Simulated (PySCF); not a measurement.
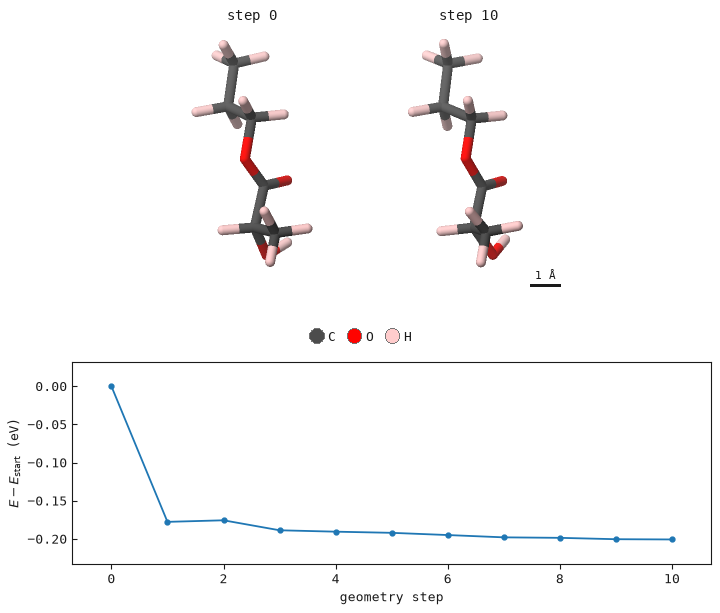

First and last geometry of a relaxation of C$_{6}$H$_{12}$O$_{3}$, with the history of the run. A stick model, seen from a free direction.

The start comes from GFN2-xTB. Its atoms were then displaced at random by about 0.01 Å.

All numbers below come from PBE0-D3(BJ)/def2-SVP geometry optimisation, gas phase in PySCF 2.14.0, density-fitted response routines. 

### What do the curves and the structures tell?

It converged. After 10 geometry steps the energy has fallen by 0.201 eV. The largest moves after the best rigid fit, 0.36 Å, are those of O and H atoms. Largest moves by element: O 0.36 Å, H 0.36 Å, C 0.19 Å. Some distances before and after: C–O 1.483 → 1.430 Å, C–H 1.050 → 1.099 Å, C–H 1.074 → 1.100 Å, C–O 1.415 → 1.391 Å. Bond angles that change, for instance: C–C–H 109.1° → 105.7°, C–C–C 108.4° → 111.7°, O–C–H 107.8° → 110.7°. Among other motions, groups turn about C–O by about 30°. The run took 4.9 min on 1 thread of Arm Neoverse N1 (shared host).
